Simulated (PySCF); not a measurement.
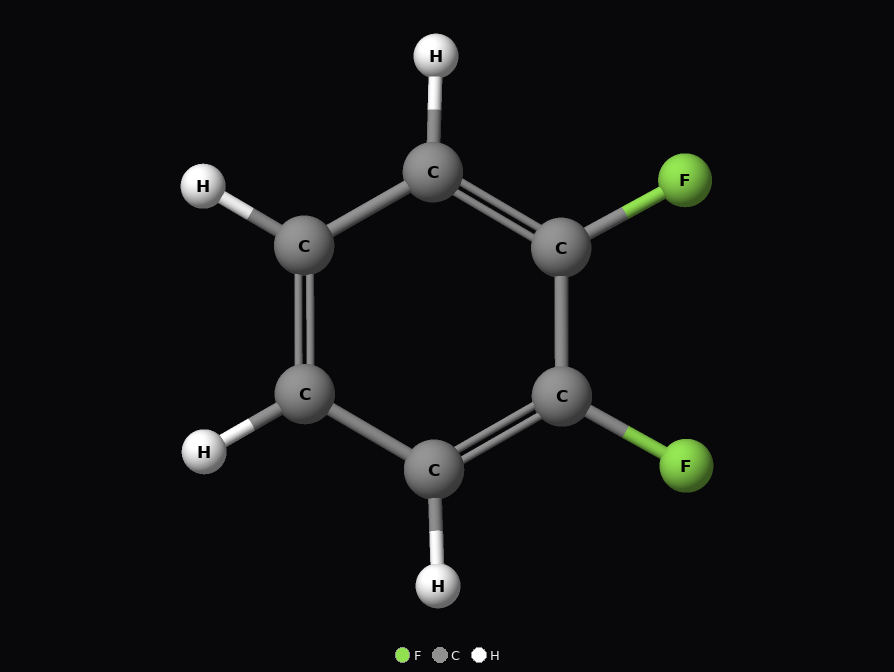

The geometry was computed by an optimisation with PBE0-D3(BJ)/def2-SVP. No frequency run is at hand to confirm it as a minimum. Level of theory: B3LYP/6-31G*, gas phase (PySCF 2.14.0).

> Give the HOMO–LUMO gap at this level.

6.34 eV.

> What is the HOMO energy (Kohn–Sham orbital)?

−6.64 eV.

> Give the dipole moment at this level.

2.09 D.

The B3LYP/6-31G* indirect spin-spin coupling run behind this (12 atoms in its input) needed 15 s of wall time on one thread (processor not recorded).
